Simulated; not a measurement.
# The BiCl3 monolayer between two gates

Aim: charge, voltage and capacitance of the BiCl3 monolayer in a field-effect set-up.

Calculated with an electronic-structure code; plane-wave DFT, PBE-D3(BJ), built-in PAW.

## Step 1: Set-up

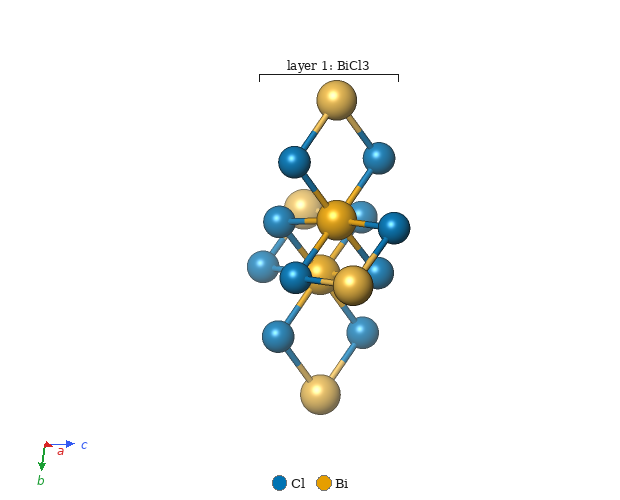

The cell as given, from the side, with the c axis across the page (chlorine blue, bismuth orange). Some periodic images of atoms are drawn too.

The cell holds 8 atoms: 6 Cl and 2 Bi. Its edges and angles: a = 6.191 Å, b = 6.191 Å, c = 36.623 Å, α = 90.0°, β = 90.0°, γ = 120.0°. Vacuum lies along c.

## Step 2: Relaxing the slab

The starting cell is a guess, so the in-plane lattice and the atoms are relaxed first, with the slab cut off from its images along the normal.

File input.yaml:

```yaml
crystal:
  lattice:
    - [6.191, 0.0, 0.0]
    - [-3.0955, 5.3615632748, 0.0]
    - [0.0, 0.0, 36.6230960004]
  atoms:
    - { symbol: Cl, position: [0.64, 0.0, 0.4614574366] }
    - { symbol: Cl, position: [0.0, 0.64, 0.4614574366] }
    - { symbol: Cl, position: [0.36, 0.36, 0.4614574366] }
    - { symbol: Bi, position: [0.3333333333, 0.6666666667, 0.5] }
    - { symbol: Bi, position: [0.6666666667, 0.3333333333, 0.5] }
    - { symbol: Cl, position: [0.36, 0.0, 0.5385425634] }
    - { symbol: Cl, position: [0.0, 0.36, 0.5385425634] }
    - { symbol: Cl, position: [0.64, 0.64, 0.5385425634] }
  periodic: [true, true, false]
kpoints:
  mp_grid: { grid: [6, 6, 1] }
hamiltonian:
  xc: pbe
  dispersion: d3bj
scf:
  occupations: { method: fermi_dirac, width: 0.05 }
  convergence: { dr2_threshold: 1.0e-09 }
relax:
  f_tol: 0.004
  max_steps: 90
  cell: {}
output:
  write_potential: true
  write_density: true
  volumetric_format: npy
```

The run is started by

```
dft run input.yaml --threads 4 --pin off --max-ram 12288MiB --backend cpu --events-out ev --progress --plain --runs-dir out
```

Numbers of over 12 decimals in the logs are rounded to 6 here.

Output:

```text
Warning: relax.cell: scf.convergence.dr2_threshold = 1e-9 eV is looser than the 4.86523922859e-10 eV advised for a relaxation that steers and ends on the stress (1e-10 eV for each atom of the cell: 8, times the square of relax.cell.stress_2d_tol = 0.05 N/m over 12.8 Å (the atoms' height at the walk's start and 5 Å past either face), 3.899e-2 GPa, over a crystal's default 0.05). What an SCF threshold leaves in a stress goes as its square root, and in the free energy as the threshold itself, and one threshold admits the most on a small cell: [figures from the program's tests cut] Set scf.convergence.dr2_threshold to 4.86523922859e-10 eV or tighter. [rest of the remark cut]
Engine: dft, aarch64-unknown-linux-gnu
Pseudopotentials: kind: paw
Pseudopotential: Cl, paw, valence charge 7, recommended cutoff 420 eV (normal), Cl.paw
Pseudopotential: Bi, paw, valence charge 15, recommended cutoff 420 eV (normal), Bi.paw
Functional definition: PBE
  parameter kappa = 0.804
  parameter beta = 0.066725
  exchange = pbe_x(kappa = kappa, mu = beta*pi^2/3)
  correlation = pbe_c(beta = beta)
Crystal: 8 atoms, lattice volume = 1215.646 Å³
Basis set: ecut = 420 eV, 23769 PW (Γ), exchange–correlation on 90×90×500 points (8 copies of the dense FFT grid, shifted against one another)
Bands: 44, of which v1, the nominal top of the filled ones, is band 36 counted from 1 (35 counted from 0)
Symmetry: 12 space group operations
Space group: P-31m (ITA 162), of the structure as read, at distance tolerance 1.1e-4 Å
k-points: 7 of 36
Non-local potential: Cl, projectors of the file, l = 0: 2, l = 1: 2, l = 2: 2
Non-local potential: Bi, projectors of the file, l = 0: 2, l = 1: 2, l = 2: 2, l = 3: 2
PAW form: soft (Blöchl's): semilocal exchange-correlation on the pseudo side does not see the compensation charge
PAW one-centre angular grid: Cl, 110 points (default); XC on 64 Gauss nodes
PAW one-centre angular grid: Bi, 590 points (default); XC on 64 Gauss nodes
Initial density: superposition of atomic densities (neutral atoms: chi_scale 0, normalization atom), corrected by the library's trained network
Initial wavefunctions: pseudopotential atomic-orbital guess
Functional: x = pbe(κ = 0.804, μ = 0.219515), c = pbe(β = 0.066725)
SCF iter   1: F=—  HF=-31273.738787 eV  |F-HF|=—  |Δ(HF+E_count)|=         —  Δρ=1.04e-3  dr2=1.38e-2  ethr=1.77e-3  ⟨swp⟩=20.4  Hψ=2269  notcnv=0
preconditioner: auto → Resta (q_TF=auto, 1.703 Å⁻¹)  ε∞=1.4  [insulator: Δε(μ)=3.374 eV  Ē_g=11.839 eV  σ=0.050 eV  W_gap=1.00  n_scr=108 (ndim 8)  ℏωp=7.7 eV  f_vac=0.817  D(μ)=0.00/eV (n_scr^D=0)  ε∞_Penn≈1.4  vacuum switching on, ρ_ref=1.0e-2 e/Å³]
SCF iter   2: F=—  HF=-31273.738475 eV  |F-HF|=—  |Δ(HF+E_count)|=   3.12e-4  Δρ=3.81e-4  dr2=1.15e-3  ethr=1.92e-5  ⟨swp⟩=3.4  Hψ=866  notcnv=0  defer=16
SCF iter   3: F=—  HF=-31273.739444 eV  |F-HF|=—  |Δ(HF+E_count)|=   9.68e-4  Δρ=1.59e-4  dr2=2.11e-4  ethr=1.60e-6  ⟨swp⟩=2.9  Hψ=688  notcnv=0  defer=16
SCF iter   4: F=—  HF=-31273.739896 eV  |F-HF|=—  |Δ(HF+E_count)|=   4.53e-4  Δρ=1.92e-5  dr2=3.77e-6  ethr=2.93e-7  ⟨swp⟩=2.6  Hψ=517  notcnv=0  defer=16
SCF iter   5: F=—  HF=-31273.739793 eV  |F-HF|=—  |Δ(HF+E_count)|=   1.04e-4  Δρ=7.03e-6  dr2=8.19e-7  ethr=5.23e-9  ⟨swp⟩=2.9  Hψ=654  notcnv=0  defer=16
SCF iter   6: F=—  HF=-31273.739793 eV  |F-HF|=—  |Δ(HF+E_count)|=   3.96e-8  Δρ=2.23e-6  dr2=7.20e-8  ethr=1.14e-9  ⟨swp⟩=3.1  Hψ=621  notcnv=0  defer=16
SCF iter   7: F=—  HF=-31273.739793 eV  |F-HF|=—  |Δ(HF+E_count)|=   4.20e-7  Δρ=9.94e-7  dr2=1.89e-8  ethr=9.99e-11  ⟨swp⟩=2.7  Hψ=601  notcnv=0  defer=16
SCF iter   8: F=—  HF=-31273.739793 eV  |F-HF|=—  |Δ(HF+E_count)|=   2.39e-8  Δρ=3.46e-7  dr2=1.01e-9  ethr=2.63e-11  ⟨swp⟩=2.9  Hψ=570  notcnv=0  defer=16
SCF iter   9: F=-31273.739793 eV  HF=-31273.739793 eV  |F-HF|=4.62e-10  |Δ(HF+E_count)|=   5.05e-9  Δρ=8.33e-8  dr2=6.46e-11  ethr=1.39e-12  ⟨swp⟩=11.4  Hψ=2477  notcnv=0
SCF 1 converged in 9 iterations: F = -31273.739793 eV  dr2 = 6.46e-11
  greatest PAW one-centre occupation: 0.992 electrons in one spin orbital (limit 2), on the Bi atom at site 4 (counted from 0), in its partial waves of l = 2
relax step   1: F+E_penalty+E_count = -31273.73979303 eV  Δ(F+E_penalty+E_count) = +0.000e0 eV  max|allowed force component| = 3.895e0 eV/Å  Δτ_max = 0.0000 Å  P = +17.433 N/m  Ω = 1215.646 Å³  fix = [c, alpha, beta]  reactions: c +0.000 N/m  (9 SCF iters, accepted)
Crystal: 8 atoms, lattice volume = 1250.587 Å³
Basis set: ecut = 420 eV, 24531 PW (Γ), exchange–correlation on 90×90×500 points (8 copies of the dense FFT grid, shifted against one another)
Initial density: handed on by an earlier stage of this run
Initial wavefunctions: those handed on with the density
iter 1 solved again at ethr=7.87e-4 eV; its pass at ethr=3.10e-3 eV (dr2=5.67e-1 eV) is discarded
SCF iter   1: F=—  HF=-31278.070713 eV  |F-HF|=—  |Δ(HF+E_count)|=         —  Δρ=3.97e-3  dr2=5.71e-1  ethr=7.87e-4  ⟨swp⟩=2.4  Hψ=1966  notcnv=0  defer=1
preconditioner: auto → Resta (q_TF=auto, 1.695 Å⁻¹)  ε∞=1.5  [insulator: Δε(μ)=3.812 eV  Ē_g=10.938 eV  σ=0.050 eV  W_gap=1.00  n_scr=108 (ndim 8)  ℏωp=7.6 eV  f_vac=0.810  D(μ)=0.00/eV (n_scr^D=0)  ε∞_Penn≈1.5  vacuum switching on, ρ_ref=8.7e-3 e/Å³]
SCF iter   2: F=—  HF=-31277.918951 eV  |F-HF|=—  |Δ(HF+E_count)|=   1.52e-1  Δρ=1.82e-3  dr2=6.45e-2  ethr=7.87e-4  ⟨swp⟩=4.0  Hψ=692  notcnv=0  defer=4
SCF iter   3: F=—  HF=-31277.908108 eV  |F-HF|=—  |Δ(HF+E_count)|=   1.08e-2  Δρ=8.13e-4  dr2=5.48e-3  ethr=8.95e-5  ⟨swp⟩=2.7  Hψ=579  notcnv=0  defer=4
SCF iter   4: F=—  HF=-31277.907965 eV  |F-HF|=—  |Δ(HF+E_count)|=   1.42e-4  Δρ=1.99e-4  dr2=4.30e-4  ethr=7.61e-6  ⟨swp⟩=3.0  Hψ=706  notcnv=0  defer=4
SCF iter   5: F=—  HF=-31277.907989 eV  |F-HF|=—  |Δ(HF+E_count)|=   2.30e-5  Δρ=5.81e-5  dr2=2.68e-5  ethr=5.97e-7  ⟨swp⟩=2.9  Hψ=625  notcnv=0  defer=4
SCF iter   6: F=—  HF=-31277.907964 eV  |F-HF|=—  |Δ(HF+E_count)|=   2.44e-5  Δρ=1.45e-5  dr2=2.20e-6  ethr=3.72e-8  ⟨swp⟩=3.3  Hψ=724  notcnv=0  defer=4
SCF iter   7: F=—  HF=-31277.907919 eV  |F-HF|=—  |Δ(HF+E_count)|=   4.55e-5  Δρ=2.90e-6  dr2=6.97e-8  ethr=3.06e-9  ⟨swp⟩=2.7  Hψ=519  notcnv=0  defer=4
SCF iter   8: F=—  HF=-31277.907919 eV  |F-HF|=—  |Δ(HF+E_count)|=   9.39e-8  Δρ=1.00e-6  dr2=9.44e-9  ethr=9.68e-11  ⟨swp⟩=2.7  Hψ=608  notcnv=0  defer=4
SCF iter   9: F=-31277.907919 eV  HF=-31277.907919 eV  |F-HF|=5.13e-10  |Δ(HF+E_count)|=   8.68e-9  Δρ=2.05e-7  dr2=5.47e-10  ethr=1.39e-12  ⟨swp⟩=10.0  Hψ=2876  notcnv=0
SCF 2 converged in 9 iterations: F = -31277.907919 eV  dr2 = 5.47e-10
[...]
relax step   6: F+E_penalty+E_count = -31279.18377446 eV  Δ(F+E_penalty+E_count) = -2.217e-3 eV  max|allowed force component| = 1.992e-2 eV/Å  Δτ_max = 0.0159 Å  P = -0.039 N/m  Ω = 1527.259 Å³  energy of the carried Pulay correction = -7.334e-3 eV  fix = [c, alpha, beta]  reactions: c -0.000 N/m  (7 SCF iters, accepted)
relax step   7: F+E_penalty+E_count = -31279.18409163 eV  Δ(F+E_penalty+E_count) = -3.172e-4 eV  max|allowed force component| = 3.655e-3 eV/Å  Δτ_max = 0.0065 Å  P = +0.017 N/m  Ω = 1529.792 Å³  energy of the carried Pulay correction = -7.387e-3 eV  fix = [c, alpha, beta]  reactions: c +0.000 N/m  (7 SCF iters, accepted)
relax step   8: F+E_penalty+E_count = -31279.19882841 eV  Δ(F+E_penalty+E_count) = -1.474e-2 eV  max|allowed force component| = 3.078e-3 eV/Å  Δτ_max = 0.0000 Å  P = +0.095 N/m  Ω = 1529.792 Å³  fix = [c, alpha, beta]  reactions: c +0.000 N/m  stress off target by 9.49e-2 N/m on what of the cell is left free  SCF on the basis re-selected at this cell (its energy is not comparable with the rows above)  (6 SCF iters)
relax step   9: F+E_penalty+E_count = -31279.19970717 eV  Δ(F+E_penalty+E_count) = -8.788e-4 eV  max|allowed force component| = 3.096e-3 eV/Å  Δτ_max = 0.0076 Å  P = +0.018 N/m  Ω = 1539.899 Å³  energy of the carried Pulay correction = -1.441e-4 eV  fix = [c, alpha, beta]  reactions: c +0.000 N/m  (7 SCF iters, accepted)
relax step  10: F+E_penalty+E_count = -31279.19977999 eV  Δ(F+E_penalty+E_count) = -7.282e-5 eV  max|allowed force component| = 5.418e-5 eV/Å  Δτ_max = 0.0060 Å  P = +0.000 N/m  Ω = 1545.029 Å³  energy of the carried Pulay correction = -2.186e-4 eV  fix = [c, alpha, beta]  reactions: c +0.000 N/m  (6 SCF iters, accepted)
iter 1 solved again at ethr=4.59e-7 eV; its pass at ethr=3.10e-3 eV (dr2=3.30e-4 eV) is discarded
SCF iter   1: F=—  HF=-31279.198987 eV  |F-HF|=—  |Δ(HF+E_count)|=         —  Δρ=1.69e-5  dr2=1.36e-7  ethr=4.59e-7  ⟨swp⟩=5.7  Hψ=3154  notcnv=0
eigensolver tolerance schedule: the retry pair's looser diagonalisation over-reported the residual by 2429.10 of it (diagonalisation noise at 0.56 of the residual, at the tolerance the schedule requests for it); recorded, not acted on — ethr = c·dr2/N_el stays at c = 1.0e-1
preconditioner: auto → Resta (q_TF=auto, 1.637 Å⁻¹)  ε∞=1.5  [insulator: Δε(μ)=3.418 eV  Ē_g=10.041 eV  σ=0.050 eV  W_gap=1.00  n_scr=108 (ndim 8)  ℏωp=6.8 eV  f_vac=0.815  D(μ)=0.00/eV (n_scr^D=0)  ε∞_Penn≈1.5  vacuum switching on, ρ_ref=7.3e-3 e/Å³]
SCF iter   2: F=—  HF=-31279.199554 eV  |F-HF|=—  |Δ(HF+E_count)|=   5.68e-4  Δρ=8.42e-6  dr2=3.99e-8  ethr=1.89e-10  ⟨swp⟩=4.4  Hψ=1043  notcnv=0
SCF iter   3: F=—  HF=-31279.199883 eV  |F-HF|=—  |Δ(HF+E_count)|=   3.29e-4  Δρ=3.03e-6  dr2=1.09e-8  ethr=5.54e-11  ⟨swp⟩=4.0  Hψ=726  notcnv=0
iter 4 met the thresholds in force, and the SCF goes on: an eigenvalue changes by 3.03 meV, over its tolerance of 1.04 meV (output.eigenvalues, Limitations)
SCF iter   4: F=-31279.199986 eV  HF=-31279.199979 eV  |F-HF|=6.23e-6  |Δ(HF+E_count)|=   9.61e-5  Δρ=4.14e-7  dr2=2.22e-10  ethr=1.39e-12  ⟨swp⟩=22.0  Hψ=2967  notcnv=0
SCF iter   5: F=-31279.199986 eV  HF=-31279.199986 eV  |F-HF|=2.24e-8  |Δ(HF+E_count)|=   6.21e-6  Δρ=4.27e-8  dr2=3.42e-11  ethr=1.00e-12  ⟨swp⟩=13.3  Hψ=2195  notcnv=0
SCF 11 converged in 5 iterations: F = -31279.199986 eV  dr2 = 3.42e-11
relax step  11: F+E_penalty+E_count = -31279.19998563 eV  Δ(F+E_penalty+E_count) = -2.056e-4 eV  max|allowed force component| = 6.887e-5 eV/Å  Δτ_max = 0.0000 Å  P = -0.000 N/m  Ω = 1545.029 Å³  fix = [c, alpha, beta]  reactions: c -0.000 N/m  stress off target by 1.95e-4 N/m on what of the cell is left free  SCF on the basis re-selected at this cell (its energy is not comparable with the rows above)  (5 SCF iters)
basis re-selected at this cell: Δ(F+E_penalty+E_count) = -2.056e-4 eV, ΔP = -0.000 N/m vs the last step (what re-selecting the basis moved, of the pressure what is left beyond the Pulay correction that the steps carried, after the strain that the cell walked since its last selection, with what the two solves' SCF thresholds leave and, on support functions, any second-order correction that the steps lacked; it is no m [...]
WARN: The output density's exchange-correlation potential varies sharply where the density is thin. Do not read a vacuum level from v_tot or v_xc, or from such a field of the output density. On a cell that repeats whose density bears no net charge and no dipole along the vacuum's axis use v_es (v_loc + v_h of the components); under efield.dipole_correction with no amplitude use v_es + v_field, which holds any externa [...]
SCF converged after 5 iterations
an eigenvalue changed by more than its tolerance at an iteration that met the thresholds in force, so the SCF went on 1 time: the last check found none over its tolerance
Free energy (F): -31279.199986 eV
Harris-Foulkes:  -31279.199986 eV  (|F-HF|=2.24e-8)
Internal energy: -31279.199986 eV  (E = F + TS)
E sigma→0 (E₀):  -31279.199986 eV
Fermi energy:    -5.978110 eV
--- Per-component energies (eV) ---
  E_band       = -1242.973257
  E_kinetic    = 1562.266387
  E_local      = -90706.484621  (includes V_loc(G=0)·N_el)
  E_nonlocal   = 1298.035178
  E_hartree    = 44086.870249
  E_xc         = -945.113018
  E_vxc        = -1019.199587  (∫ρ·V_xc dr)
  E_paw        = -25279.566622  (= ΣΔE_a)
  E_vpaw       = -551.331983  (= ΣTr[D̂ρ^β])
  E_aug_tail   = -0.000290  (compensation charges beyond the density's cutoff)
  E_ewald      = 38705.948786
  E_disp       = -1.156035  (pairwise vdW)
  E_smearing   = -0.000000  (= −TS)
  E_closure    = 0.000000  (closes the sum)
  Σ components = -31279.199986   (vs F -31279.199986, Δ=0.00e0)
--- Forces (eV/Å), atoms counted from 1 ---
  atom   1  Cl    -0.00006887    -0.00000000     0.00001508
  atom   2  Cl     0.00003443    -0.00005964     0.00001508
  atom   3  Cl     0.00003443     0.00005964     0.00001508
  atom   4  Bi     0.00000000     0.00000000     0.00000000
  atom   5  Bi     0.00000000    -0.00000000     0.00000000
  atom   6  Cl     0.00006887    -0.00000000    -0.00001508
  atom   7  Cl    -0.00003443     0.00005964    -0.00001508
  atom   8  Cl    -0.00003443    -0.00005964    -0.00001508
  max |Σ_I F_I| component: 4.62e-18 eV/Å
--- 2D stress c σ (N/m, compression-positive) ---
       -0.000195      -0.000000      -0.000000
       -0.000000      -0.000195      -0.000000
       -0.000000      -0.000000      -0.000000
  P = ½ c Tr σ = -0.0002 N/m
--- Band table (eV; the first three rows and the last of 7) ---
  k-point 0: bands = [... 32 lower, -8.3926, -8.3926, -7.9426, -7.7750, -4.3519, -3.4153, -3.4153, -3.0171, ... 4 higher]
  k-point 1: bands = [... 32 lower, -8.4064, -8.3972, -7.8591, -7.7698, -4.2132, -3.4460, -3.4222, -3.0527, ... 4 higher]
  k-point 2: bands = [... 32 lower, -8.4345, -8.4150, -7.8132, -7.7752, -3.9870, -3.5189, -3.4379, -3.0988, ... 4 higher]
  k-point 6: bands = [... 32 lower, -8.3876, -8.3876, -7.8366, -7.8366, -3.8639, -3.8639, -3.3855, -3.0324, ... 4 higher]
--- Relaxed structure (9 steps of the walk, 9 accepted, 2 SCFs on fresh bases) ---
  F+E_penalty+E_count = -31279.19998563 eV   max|allowed force component| = 6.887e-5 eV/Å   (the final SCF, on the basis selected at the relaxed cell)
  cell:  # Å, volume = 1545.0294 Å³
    - [6.979520, 0, 0]
    - [-3.489760, 6.044441, 0]
    - [0, 0, 36.6230960004]
  atoms:
    - { symbol: Cl, position: [0.645671, -1.2941922995671478e-18, 0.457475] }
    - { symbol: Cl, position: [5.551115123125783e-17, 0.645671, 0.457475] }
    - { symbol: Cl, position: [0.354329, 0.354329, 0.457475] }
    - { symbol: Bi, position: [0.333333, 0.666667, 0.500000] }
    - { symbol: Bi, position: [0.666667, 0.333333, 0.500000] }
    - { symbol: Cl, position: [0.354329, -1.2941922995671432e-18, 0.542525] }
    - { symbol: Cl, position: [-5.551115123125783e-17, 0.354329, 0.542525] }
    - { symbol: Cl, position: [0.645671, 0.645671, 0.542525] }
```

Wall time 88 s (4 threads of Arm Neoverse V2, shared host); peak memory 2.3 GiB.

Relaxation path:

```csv
step,energy less that of the first step (eV),largest force component (eV/Å),volume (Å³)
1,0.0000,3.8950,1215.65
2,-4.1681,1.2343,1250.59
3,-5.1630,0.3637,1353.05
4,-5.4117,0.0446,1461.26
5,-5.4418,0.0320,1512.45
6,-5.4440,0.0199,1527.26
7,-5.4443,0.0037,1529.79
8*,-5.4590,0.0031,1529.79
9,-5.4599,0.0031,1539.90
10,-5.4600,0.0001,1545.03
11*,-5.4602,0.0001,1545.03
```

Relaxation steps marked * repeat the geometry before them on a plane-wave basis chosen anew for their cell, so energy and pressure can jump there.

The run keeps the 12 symmetry operations that it works with, so distortions that break them were not tested.

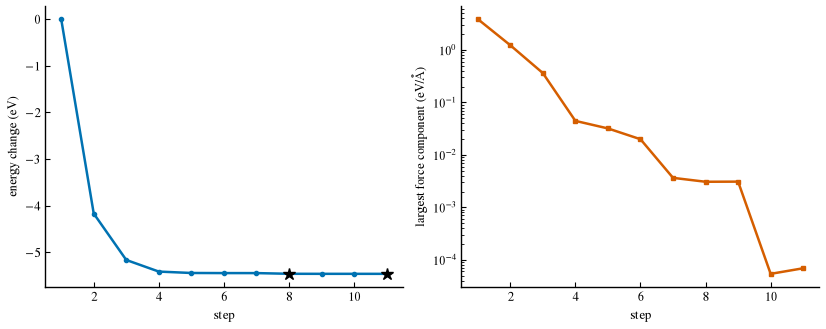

Energy and largest force along the relaxation. Stars mark steps on a basis chosen anew.

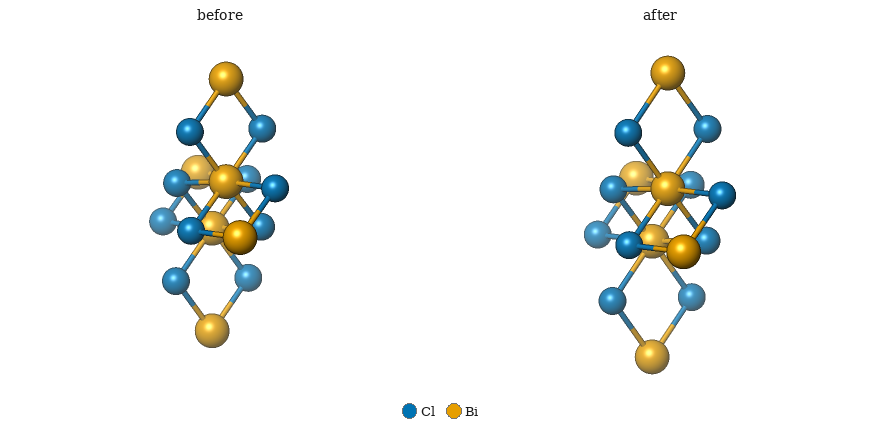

Before and after, at one scale.

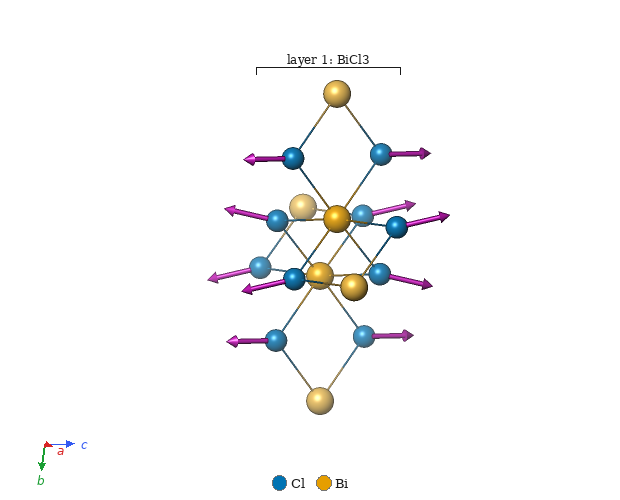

Displacements in the relaxation, exaggerated, measured against the changing cell; the longest in the cell stands for 0.15 Å. Some periodic images of atoms are drawn too.

```csv
cell as run,before,after,change
a (Å),6.191,6.980,+12.7 %
b (Å),6.191,6.980,+12.7 %
```

The atoms that moved most (Å, along periodic axes as changes of fractional coordinates times the final cell, across vacuum about the mean position):

```csv
atom,dx,dy,dz,length
Cl1,0.040,0.000,-0.146,0.151
Cl2,-0.020,0.034,-0.146,0.151
Cl3,-0.020,-0.034,-0.146,0.151
Cl8,0.020,0.034,0.146,0.151
Cl7,0.020,-0.034,0.146,0.151
Cl6,-0.040,0.000,0.146,0.151
```

The relaxed structure:

```cif
data_structure
_symmetry_space_group_name_H-M 'P 1'
_symmetry_Int_Tables_number 1
_cell_length_a 6.9795
_cell_length_b 6.9795
_cell_length_c 36.6231
_cell_angle_alpha 90.000
_cell_angle_beta 90.000
_cell_angle_gamma 120.000
_cell_volume 1545.03
loop_
_atom_site_label
_atom_site_type_symbol
_atom_site_fract_x
_atom_site_fract_y
_atom_site_fract_z
_atom_site_occupancy
Cl1 Cl 0.64567 0.00000 0.45748 1
Cl2 Cl 0.00000 0.64567 0.45748 1
Cl3 Cl 0.35433 0.35433 0.45748 1
Bi4 Bi 0.33333 0.66667 0.50000 1
Bi5 Bi 0.66667 0.33333 0.50000 1
Cl6 Cl 0.35433 0.00000 0.54252 1
Cl7 Cl 0.00000 0.35433 0.54252 1
Cl8 Cl 0.64567 0.64567 0.54252 1
```

Numbers from this step:

```
gap on the k-mesh : 3.418 eV
```

The lattice constant a goes from 6.191 to 6.980 Å.

(Continued in part 2 of 3.)

[Logs are printed without paths, hosts, clocks, repeated set-up lines and the standing remarks that a program may print on its own settings, such as how far it seeks lower states.]

[Hosts, paths, dates, database ids (printed as entryN), source tags and the programs' standing remarks are cut or masked in the printed files.]

[Maps of the electrostatic potential energy from the program leave out the sawtooth potential of an applied field or a dipole correction, so their vacuum need not be flat; planar profiles and work functions include it.]
